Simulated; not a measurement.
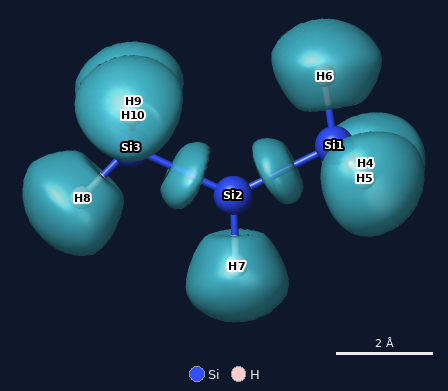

Figure. H$_{7}$Si$_{3}$ (SMILES [SiH3][SiH+][SiH3]) (charge +1). Isosurface of the ELF at 0.85 (cyan), seen at a tilt. Only the valence region is drawn (cores and ρ < 0.01 e/Å³ removed).

Geometry: PBE0-D4/def2-TZVP.

Level of theory: RKS PBE0-D4/def2-TZVPP.

```xyz
10

Si   -1.2044    1.1516   -1.3138
Si    0.1922   -0.5634   -0.4969
Si    1.0993   -0.7977    1.6687
H    -2.4078    0.4065   -1.7564
H    -0.4150    1.7007   -2.4429
H    -1.4462    2.1074   -0.2148
H     0.5180   -1.6070   -1.5051
H     1.9203   -2.0239    1.7063
H    -0.1162   -0.8387    2.5179
H     1.8597    0.4644    1.8370
```

Question: Identify the bonds, lone pairs and shells in this picture.

Answer: The ELF exceeds this value in two regions between bonded Si–Si atoms (shared pairs) and seven regions around hydrogen nuclei.

Values along some short contacts:
Si–Si (2.36 Å): the ELF peaks at about 1 between the atoms: a shared electron pair. Si–H (1.48 Å): the ELF climbs to about 1 towards the hydrogen, as it does in any bond to H.

Run time: the PBE0-D4/def2-TZVPP run behind this (10 atoms in its input) took 3.3 s (wall time) on 2 threads of Arm Neoverse V2. The command was `dft run in.yaml --threads 2 --pin off --events-out ev --progress --plain --max-ram 4352MiB`. The host was shared with other jobs. The program was a development build.
